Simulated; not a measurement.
# TiB3: candidate structures, part 3 of 3

Which of 2 starting structures gives the lowest energy for TiB3? Each is relaxed alike.

DFT PBE, scalar-relativistic, plane waves, PAW. The steps go on from the part before.

### Step 8. Relaxing cell and atoms (candidate B)

input.yaml

```yaml
crystal:
  lattice:
    - [4.7652920172, 0.0, 0.0]
    - [-2.3826460086, 4.1268639433, 0.0]
    - [0.0, 0.0, 3.2331904493]
  atoms:
    - { symbol: Ti, position: [0.3333333333, 0.6666666667, 0.25] }
    - { symbol: Ti, position: [0.6666666667, 0.3333333333, 0.75] }
    - { symbol: B, position: [0.8738584966, 0.7477169933, 0.25] }
    - { symbol: B, position: [0.1261415034, 0.8738584966, 0.75] }
    - { symbol: B, position: [0.2522830067, 0.1261415034, 0.25] }
    - { symbol: B, position: [0.1261415034, 0.2522830067, 0.75] }
    - { symbol: B, position: [0.8738584966, 0.1261415034, 0.25] }
    - { symbol: B, position: [0.7477169933, 0.8738584966, 0.75] }
basis:
  ecutwfc: 420
kpoints:
  mp_grid: { grid: [12, 12, 12] }
hamiltonian:
  xc: pbe
scf:
  occupations: { method: gaussian, width: 0.1 }
output:
  forces: true
  stress: true
  eigenvalues: true
relax:
  adjacent_minimum: "off"
  f_tol: 0.01
  max_steps: 80
  cell: { stress_tol: 0.05 }
```

Launch:

```bash
> dft run input.yaml --threads 1 --pin off --max-ram 2560MiB --backend cpu --events-out ev --progress --plain --runs-dir out
```

Output:

```text
Warning: RAYON_NUM_THREADS=1 ignored (pool sized by the plan → 1); use --threads N
Engine: dft, aarch64-unknown-linux-gnu
Pseudopotentials: kind: paw
Pseudopotential: Ti, paw, valence charge 12, recommended cutoff 420 eV (normal), Ti.paw
Pseudopotential: B, paw, valence charge 3, recommended cutoff 420 eV (normal), B.paw
Functional definition: PBE
  parameter kappa = 0.804
  parameter beta = 0.06672455060314922
  exchange = pbe_x(kappa = kappa, mu = beta*pi^2/3)
  correlation = pbe_c(beta = beta)
Crystal: 8 atoms, lattice volume = 63.583 Å³
Basis set: ecut = 420 eV, 1241 PW (Γ), exchange–correlation on 64×64×48 points (8 copies of the dense FFT grid, shifted against one another)
Bands: 29, of which v1, the nominal top of the filled ones, is band 21 counted from 1 (20 counted from 0)
Symmetry: 24 space group operations
Space group: P63/mmc (ITA 194), of the structure as read, at distance tolerance 4.0e-5 Å
k-points: 133 of 1728
Non-local potential: Ti, projectors of the file, l = 0: 3, l = 1: 2, l = 2: 3, l = 3: 1
Non-local potential: B, projectors of the file, l = 0: 2, l = 1: 2, l = 2: 1
PAW form: soft (Blöchl's): semilocal exchange-correlation on the pseudo side does not see the compensation charge
PAW one-centre angular grid: Ti, 590 points (default); XC on 64 Gauss nodes
PAW one-centre angular grid: B, 110 points (default); XC on 64 Gauss nodes
Initial density: superposition of atomic densities (neutral atoms: chi_scale 0, normalization atom), corrected by the library's trained network
Initial wavefunctions: pseudopotential atomic-orbital guess
Functional: x = pbe(κ = 0.804, μ = 0.2195149727645171), c = pbe(β = 0.06672455060314922)
SCF iter   1: F=—  HF=-5937.340056 eV  |F-HF|=—  |Δ(HF+E_count)|=         —  Δρ=1.42e-2  dr2=2.28e-1  ethr=1.77e-3  ⟨swp⟩=5.9  Hψ=16931  notcnv=0
preconditioner: auto → Kerker (q_TF=auto, 2.546 Å⁻¹)  [metal: Δε(μ)=0.028 eV  Ē_g=8.881 eV  σ=0.100 eV  W_gap=0.16  n_scr=20 (ndim 8)  ℏωp=23.7 eV  f_vac=0.000  D(μ)=2.22/eV (n_scr^D=20)]
SCF iter   2: F=—  HF=-5937.309939 eV  |F-HF|=—  |Δ(HF+E_count)|=   3.01e-2  Δρ=6.44e-3  dr2=5.32e-2  ethr=5.42e-4  ⟨swp⟩=2.0  Hψ=5669  notcnv=0  defer=277
SCF iter   3: F=—  HF=-5937.301337 eV  |F-HF|=—  |Δ(HF+E_count)|=   8.60e-3  Δρ=9.51e-4  dr2=8.32e-4  ethr=1.27e-4  ⟨swp⟩=2.0  Hψ=4364  notcnv=0  defer=277
SCF iter   4: F=—  HF=-5937.301244 eV  |F-HF|=—  |Δ(HF+E_count)|=   9.24e-5  Δρ=1.90e-4  dr2=2.14e-5  ethr=1.98e-6  ⟨swp⟩=2.0  Hψ=4996  notcnv=0  defer=277
SCF iter   5: F=—  HF=-5937.301220 eV  |F-HF|=—  |Δ(HF+E_count)|=   2.43e-5  Δρ=3.66e-5  dr2=8.55e-7  ethr=5.09e-8  ⟨swp⟩=2.3  Hψ=5247  notcnv=0  defer=280
SCF iter   6: F=-5937.301220 eV  HF=-5937.301220 eV  |F-HF|=3.43e-9  |Δ(HF+E_count)|=   2.51e-9  Δρ=5.69e-6  dr2=1.79e-8  ethr=2.38e-10  ⟨swp⟩=8.8  Hψ=16058  notcnv=0
SCF 1 converged in 6 iterations: F = -5937.301220 eV  dr2 = 1.79e-8
relax step   1: F+E_penalty+E_count = -5937.30121993 eV  Δ(F+E_penalty+E_count) = +0.000e0 eV  max|allowed force component| = 4.641e-2 eV/Å  Δτ_max = 0.0000 Å  P = -0.047 GPa  Ω = 63.583 Å³  (6 SCF iters, dr2 threshold 1.00e-7 eV, accepted)
Crystal: 8 atoms, lattice volume = 63.519 Å³
Basis set: ecut = 420 eV, 1265 PW (Γ), exchange–correlation on 64×64×48 points (8 copies of the dense FFT grid, shifted against one another)
Initial density: handed on by an earlier stage of this run
Initial wavefunctions: those handed on with the density
iter 1 solved again at ethr=1.11e-6 eV; its pass at ethr=3.10e-3 eV (dr2=4.68e-4 eV) is discarded
SCF iter   1: F=—  HF=-5937.305309 eV  |F-HF|=—  |Δ(HF+E_count)|=         —  Δρ=9.73e-4  dr2=5.22e-4  ethr=1.11e-6  ⟨swp⟩=2.0  Hψ=18810  notcnv=0
preconditioner: auto → Kerker (q_TF=auto, 2.547 Å⁻¹)  [metal: Δε(μ)=0.027 eV  Ē_g=8.751 eV  σ=0.100 eV  W_gap=0.15  n_scr=20 (ndim 8)  ℏωp=23.8 eV  f_vac=0.000  D(μ)=2.30/eV (n_scr^D=20)]
SCF iter   2: F=—  HF=-5937.305166 eV  |F-HF|=—  |Δ(HF+E_count)|=   1.42e-4  Δρ=5.70e-4  dr2=1.87e-4  ethr=1.11e-6  ⟨swp⟩=1.0  Hψ=3857  notcnv=0
SCF iter   3: F=—  HF=-5937.305100 eV  |F-HF|=—  |Δ(HF+E_count)|=   6.67e-5  Δρ=5.66e-5  dr2=2.14e-6  ethr=4.44e-7  ⟨swp⟩=2.5  Hψ=5387  notcnv=0
iter 4 did not close the SCF: its close was put off for the readings that it lacked (scf_convergence_deferred on its scf_iter line)
SCF iter   4: F=-5937.305099 eV  HF=-5937.305099 eV  |F-HF|=7.46e-8  |Δ(HF+E_count)|=   5.64e-7  Δρ=1.73e-5  dr2=1.70e-7  ethr=5.10e-9  ⟨swp⟩=2.1  Hψ=5041  notcnv=0
iter 5 did not close the SCF: its close was put off for the readings that it lacked (scf_convergence_deferred on its scf_iter line)
SCF iter   5: F=-5937.305099 eV  HF=-5937.305099 eV  |F-HF|=2.39e-9  |Δ(HF+E_count)|=   3.10e-8  Δρ=3.04e-6  dr2=4.19e-9  ethr=4.04e-10  ⟨swp⟩=2.6  Hψ=5994  notcnv=0
SCF iter   6: F=-5937.305099 eV  HF=-5937.305099 eV  |F-HF|=2.55e-11  |Δ(HF+E_count)|=  9.91e-10  Δρ=5.41e-7  dr2=1.40e-10  ethr=9.97e-12  ⟨swp⟩=1.5  Hψ=11168  notcnv=0
SCF 2 converged in 6 iterations: F = -5937.305099 eV  dr2 = 1.40e-10
relax step   2: F+E_penalty+E_count = -5937.30509904 eV  Δ(F+E_penalty+E_count) = -3.879e-3 eV  max|allowed force component| = 4.826e-2 eV/Å  Δτ_max = 0.0006 Å  P = +0.173 GPa  Ω = 63.519 Å³  energy of the carried Pulay correction = +8.887e-5 eV  (6 SCF iters, dr2 threshold 8.00e-7 eV, accepted)
Crystal: 8 atoms, lattice volume = 63.590 Å³
iter 1 solved again at ethr=2.46e-6 eV; its pass at ethr=3.10e-3 eV (dr2=1.03e-3 eV) is discarded
SCF iter   1: F=—  HF=-5937.306642 eV  |F-HF|=—  |Δ(HF+E_count)|=         —  Δρ=1.14e-3  dr2=1.11e-3  ethr=2.46e-6  ⟨swp⟩=2.3  Hψ=18382  notcnv=0
preconditioner: auto → Kerker (q_TF=auto, 2.546 Å⁻¹)  [metal: Δε(μ)=0.011 eV  Ē_g=8.749 eV  σ=0.100 eV  W_gap=0.06  n_scr=20 (ndim 8)  ℏωp=23.7 eV  f_vac=0.000  D(μ)=2.26/eV (n_scr^D=20)]
SCF iter   2: F=—  HF=-5937.306421 eV  |F-HF|=—  |Δ(HF+E_count)|=   2.21e-4  Δρ=6.62e-4  dr2=3.94e-4  ethr=2.46e-6  ⟨swp⟩=1.0  Hψ=3859  notcnv=0
SCF iter   3: F=—  HF=-5937.306262 eV  |F-HF|=—  |Δ(HF+E_count)|=   1.60e-4  Δρ=6.30e-5  dr2=2.87e-6  ethr=9.38e-7  ⟨swp⟩=2.0  Hψ=5214  notcnv=0
iter 4 did not close the SCF: its close was put off for the readings that it lacked (scf_convergence_deferred on its scf_iter line)
SCF iter   4: F=-5937.306261 eV  HF=-5937.306261 eV  |F-HF|=3.89e-8  |Δ(HF+E_count)|=   6.83e-7  Δρ=1.58e-5  dr2=1.25e-7  ethr=6.84e-9  ⟨swp⟩=2.0  Hψ=5365  notcnv=0
iter 5 did not close the SCF: its close was put off for the readings that it lacked (scf_convergence_deferred on its scf_iter line)
SCF iter   5: F=-5937.306261 eV  HF=-5937.306261 eV  |F-HF|=1.68e-9  |Δ(HF+E_count)|=   2.15e-8  Δρ=2.20e-6  dr2=3.20e-9  ethr=2.98e-10  ⟨swp⟩=2.7  Hψ=6226  notcnv=0
SCF iter   6: F=-5937.306261 eV  HF=-5937.306261 eV  |F-HF|=8.91e-11  |Δ(HF+E_count)|=  7.59e-10  Δρ=6.10e-7  dr2=1.98e-10  ethr=7.62e-12  ⟨swp⟩=1.3  Hψ=11195  notcnv=0
SCF 3 converged in 6 iterations: F = -5937.306261 eV  dr2 = 1.98e-10
relax step   3: F+E_penalty+E_count = -5937.30626088 eV  Δ(F+E_penalty+E_count) = -1.162e-3 eV  max|allowed force component| = 5.072e-3 eV/Å  Δτ_max = 0.0016 Å  P = +0.055 GPa  Ω = 63.590 Å³  energy of the carried Pulay correction = -1.036e-5 eV  (6 SCF iters, dr2 threshold 8.00e-7 eV, accepted)
[... 12 lines left out ...]
relax step   4: F+E_penalty+E_count = -5937.30624175 eV  Δ(F+E_penalty+E_count) = +1.912e-5 eV  max|allowed force component| = 2.151e-3 eV/Å  Δτ_max = 0.0002 Å  P = -0.025 GPa  Ω = 63.607 Å³  energy of the carried Pulay correction = -3.292e-5 eV  (6 SCF iters, dr2 threshold 1.11e-8 eV, accepted)
[... 16 lines left out ...]
relax step   5: F+E_penalty+E_count = -5937.30616343 eV  Δ(F+E_penalty+E_count) = +7.832e-5 eV  max|allowed force component| = 1.929e-3 eV/Å  Δτ_max = 0.0000 Å  P = -0.026 GPa  Ω = 63.607 Å³  stress off target by 5.05e-2 GPa  SCF on the basis re-selected at this cell (its energy is not comparable with the rows above)  (8 SCF iters)
[... 13 lines left out ...]
relax step   6: F+E_penalty+E_count = -5937.30617096 eV  Δ(F+E_penalty+E_count) = -7.527e-6 eV  max|allowed force component| = 1.234e-5 eV/Å  Δτ_max = 0.0001 Å  P = -0.000 GPa  Ω = 63.601 Å³  energy of the carried Pulay correction = +6.168e-6 eV  (6 SCF iters, dr2 threshold 6.39e-9 eV, accepted)
iter 1 solved again at ethr=5.77e-9 eV; its pass at ethr=3.10e-3 eV (dr2=2.43e-6 eV) is discarded
SCF iter   1: F=—  HF=-5937.306189 eV  |F-HF|=—  |Δ(HF+E_count)|=         —  Δρ=9.08e-7  dr2=3.32e-10  ethr=5.77e-9  ⟨swp⟩=3.3  Hψ=27740  notcnv=0
SCF iter   2: F=—  HF=-5937.306160 eV  |F-HF|=—  |Δ(HF+E_count)|=   2.90e-5  Δρ=4.65e-7  dr2=9.19e-11  ethr=1.00e-12  ⟨swp⟩=3.0  Hψ=7824  notcnv=0
iter 3 did not close the SCF: its close was put off for the readings that it lacked (scf_convergence_deferred on its scf_iter line)
SCF iter   3: F=-5937.306160 eV  HF=-5937.306160 eV  |F-HF|=5.46e-12  |Δ(HF+E_count)|=  9.09e-12  Δρ=3.18e-7  dr2=3.81e-11  ethr=1.00e-12  ⟨swp⟩=1.0  Hψ=3857  notcnv=0
iter 4 did not close the SCF: its close was put off for the readings that it lacked (scf_convergence_deferred on its scf_iter line)
SCF iter   4: F=-5937.306160 eV  HF=-5937.306160 eV  |F-HF|=0.00e0  |Δ(HF+E_count)|=  1.91e-11  Δρ=4.54e-8  dr2=5.50e-13  ethr=1.00e-12  ⟨swp⟩=1.0  Hψ=3857  notcnv=0
iter 5 did not close the SCF: its close was put off for the readings that it lacked (scf_convergence_deferred on its scf_iter line)
SCF iter   5: F=-5937.306160 eV  HF=-5937.306160 eV  |F-HF|=9.09e-13  |Δ(HF+E_count)|=  9.09e-13  Δρ=5.93e-9  dr2=2.62e-14  ethr=1.00e-12  ⟨swp⟩=1.0  Hψ=3857  notcnv=0
iter 6 did not close the SCF: its close was put off for the readings that it lacked (scf_convergence_deferred on its scf_iter line)
SCF iter   6: F=-5937.306160 eV  HF=-5937.306160 eV  |F-HF|=2.73e-12  |Δ(HF+E_count)|=  1.82e-12  Δρ=3.66e-9  dr2=5.27e-15  ethr=1.00e-12  ⟨swp⟩=1.0  Hψ=3857  notcnv=0
SCF iter   7: F=-5937.306160 eV  HF=-5937.306160 eV  |F-HF|=0.00e0  |Δ(HF+E_count)|=    0.00e0  Δρ=2.22e-9  dr2=2.76e-15  ethr=1.00e-12  ⟨swp⟩=1.5  Hψ=8825  notcnv=0
SCF 7 converged in 7 iterations: F = -5937.306160 eV  dr2 = 2.76e-15
relax step   7: F+E_penalty+E_count = -5937.30616009 eV  Δ(F+E_penalty+E_count) = +1.086e-5 eV  max|allowed force component| = 1.200e-5 eV/Å  Δτ_max = 0.0000 Å  P = -0.000 GPa  Ω = 63.601 Å³  stress off target by 6.88e-4 GPa  SCF on the basis re-selected at this cell (its energy is not comparable with the rows above)  (7 SCF iters)
basis re-selected at this cell: Δ(F+E_penalty+E_count) = +1.086e-5 eV, ΔP = -0.000 GPa vs the last step (what re-selecting the basis moved, of the pressure what is left beyond the Pulay correction that the steps carried, after the strain that the cell walked since its last selection, with what the two solves' SCF thresholds leave and, on support functions, any second-order correction that the steps lacked; it is no measure of the basis error at this ecutwfc). This SCF's stress stands 6.88e-4 GPa from its target on what of the cell is left free (relax.cell.stress_tol is 5.00e-2 GPa) and its largest allowed force component is 1.20e-5 eV/Å (relax.f_tol is 1.00e-2 eV/Å): within both
SCF converged after 7 iterations
Free energy (F): -5937.306160 eV
Harris-Foulkes:  -5937.306160 eV  (|F-HF|=0.00e0)
Internal energy: -5937.294852 eV  (E = F + TS)
E sigma→0 (E₀):  -5937.300506 eV
Entropy (-TS):   -0.011308 eV (-1.413 meV/atom)
Fermi energy:    15.397280 eV
--- Per-component energies (eV) ---
  E_band       = -156.728965
  E_kinetic    = 851.995094
  E_local      = -1649.530501  (includes V_loc(G=0)·N_el)
  E_nonlocal   = 80.864303
  E_hartree    = 700.311701
  E_xc         = -395.245458
  E_vxc        = -483.063859  (∫ρ·V_xc dr)
  E_paw        = -2566.511351  (= ΣΔE_a)
  E_vpaw       = -357.617635  (= ΣTr[D̂ρ^β])
  E_aug_tail   = 0.000233  (compensation charges beyond the density's cutoff)
  E_ewald      = -2959.178873
  E_smearing   = -0.011308  (= −TS)
  E_closure    = -0.000000  (closes the sum)
  Σ components = -5937.306160   (vs F -5937.306160, Δ=0.00e0)
--- Forces (eV/Å), atoms counted from 1 ---
  atom   1  Ti     0.00000000    -0.00000000     0.00000000
  atom   2  Ti    -0.00000000     0.00000000     0.00000000
  atom   3  B      0.00000000    -0.00001200     0.00000000
  atom   4  B      0.00001039    -0.00000600     0.00000000
  atom   5  B      0.00001039     0.00000600     0.00000000
  atom   6  B     -0.00000000     0.00001200     0.00000000
  atom   7  B     -0.00001039     0.00000600     0.00000000
  atom   8  B     -0.00001039    -0.00000600     0.00000000
  max |Σ_I F_I| component: 2.78e-17 eV/Å
--- Stress (GPa, compression-positive) ---
       -0.000365       0.000000       0.000000
        0.000000      -0.000365       0.000000
        0.000000       0.000000       0.000688
  P = ⅓ Tr σ = -0.0000 GPa (-0.000 kbar)
--- Band table (eV; the first three rows and the last of 133) ---
  k-point 0: bands = ["-41.8954", "-41.8495", "-18.3347", "-18.3347", "-18.1815", "-18.1815", "-18.0979", "-17.9994", "-1.7711", "5.2868", "5.2868", "6.9462", "7.5638", "9.4689", "9.4689", "10.4421", "11.4286", "12.8411", "12.8411", "14.6363", "14.6363", "14.9161", "14.9161", "15.7654", "16.4441", "16.4441", "18.5738", "18.6516", "18.6516"]
  k-point 1: bands = ["-41.8939", "-41.8496", "-18.3309", "-18.3309", "-18.1829", "-18.1829", "-18.1060", "-18.0111", "-1.6932", "5.3466", "5.3466", "6.8839", "7.0519", "9.4927", "9.4927", "10.7082", "11.9907", "12.3033", "12.3033", "14.2121", "14.2121", "15.3034", "15.3034", "15.8405", "16.7734", "16.7734", "18.6619", "18.7089", "18.7089"]
  k-point 2: bands = ["-41.8895", "-41.8498", "-18.3201", "-18.3201", "-18.1873", "-18.1873", "-18.1280", "-18.0434", "-1.4599", "5.5263", "5.5263", "5.6163", "7.3623", "9.5637", "9.5637", "10.9538", "11.2932", "11.2932", "13.3879", "13.4139", "13.4139", "15.8837", "15.8837", "16.0576", "17.2594", "17.2594", "18.8736", "18.8736", "18.9254"]
  k-point 132: bands = ["-41.8610", "-41.8610", "-18.3152", "-18.3152", "-18.2426", "-18.2426", "-18.1199", "-18.1199", "1.2683", "1.2683", "6.1556", "6.1556", "7.0782", "7.0782", "10.4295", "10.4295", "11.3502", "11.3502", "13.1976", "13.1976", "14.5603", "14.5603", "17.2129", "17.2129", "18.1869", "18.1869", "18.2920", "18.2920", "19.5002"]
--- Relaxed structure (5 steps of the walk, 5 accepted, 2 SCFs on fresh bases) ---
  F+E_penalty+E_count = -5937.30616009 eV   max|allowed force component| = 1.200e-5 eV/Å   (the final SCF, on the basis selected at the relaxed cell)
  cell:  # Å, volume = 63.6009 Å³
    - [4.749423312652529, 0.0, 0.0]
    - [-2.3747116563262645, 4.113121242083133, 0.0]
    - [0.0, 0.0, 3.255749940999388]
  atoms:
    - { symbol: Ti, position: [0.3333333333333333, 0.6666666666666667, 0.25] }
    - { symbol: Ti, position: [0.6666666666666667, 0.3333333333333333, 0.75] }
    - { symbol: B, position: [0.8739630354201995, 0.747926070840399, 0.25] }
    - { symbol: B, position: [0.12603696457980057, 0.8739630354201995, 0.75] }
    - { symbol: B, position: [0.25207392915960114, 0.12603696457980057, 0.25] }
    - { symbol: B, position: [0.12603696457980057, 0.25207392915960114, 0.75] }
    - { symbol: B, position: [0.8739630354201995, 0.12603696457980057, 0.25] }
    - { symbol: B, position: [0.747926070840399, 0.8739630354201995, 0.75] }
```

It took 1.7 min on 1 thread of Arm Neoverse V2, shared host; peak memory 0.48 GiB.

The steps of the relaxation:

```csv
step,energy from step 1 (eV/cell),largest force component (eV/Å),pressure (GPa),volume (Å³)
1,0.0000,0.0464,-0.05,63.58
2,-0.0039,0.0483,0.17,63.52
3,-0.0050,0.0051,0.05,63.59
4,-0.0050,0.0022,-0.02,63.61
5,-0.0049,0.0019,-0.03,63.61
6,-0.0050,0.0000,0.00,63.60
7,-0.0049,0.0000,0.00,63.60
```

Step 1 is the start. Steps 5, 7 each repeat the geometry before them on a plane-wave basis chosen anew, so the energy can jump there without any move.

|  | before | after | change |
| --- | --- | --- | --- |
| a (Å) | 4.765 | 4.749 | -0.3 % |
| b (Å) | 4.765 | 4.749 | -0.3 % |
| c (Å) | 3.233 | 3.256 | +0.7 % |
| volume (Å³/atom) | 7.95 | 7.95 | 0.0 % |
| shortest distance (Å) | 1.803 | 1.796 | -0.4 % |
| space group (0.01 Å) | P6_3/mmc | P6_3/mmc | same |

The run keeps the 24 symmetry operations of the start, so it could not have lowered the symmetry.

### Step 9. What came out

The summary covers parts 1 to 3.

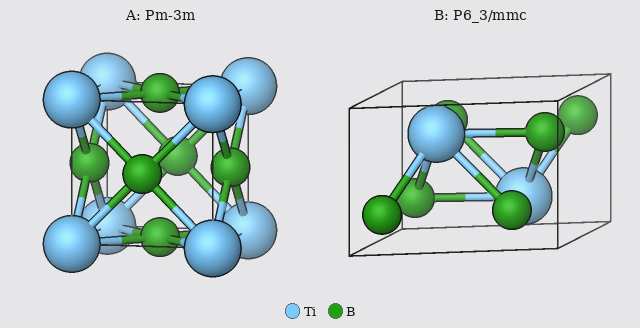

The relaxed structures, one cell each, at one scale.

Formation energies count from the elements, computed with the same settings in runs not shown here.

```
candidate                                   start  space group at the end  atoms  volume (Å³/atom)  energy above the lowest (meV/atom)  gap on the mesh (eV)  formation energy (eV/atom)
        B  Ni3Sn (D0_19) type (P6_3/mmc, No. 194)                P6_3/mmc      8              7.95                                 0.0                  0.00                      -0.310
        A      Cu3Au (L1_2) type (Pm-3m, No. 221)                   Pm-3m      4              8.05                               520.7                  0.00                      +0.211
```

In words: B (P6_3/mmc) is lowest, 521 meV/atom under A. The ranking holds among these candidates alone. With -0.31 eV/atom the lowest lies under the elements, which doesn't yet make it stable against other compounds of them.
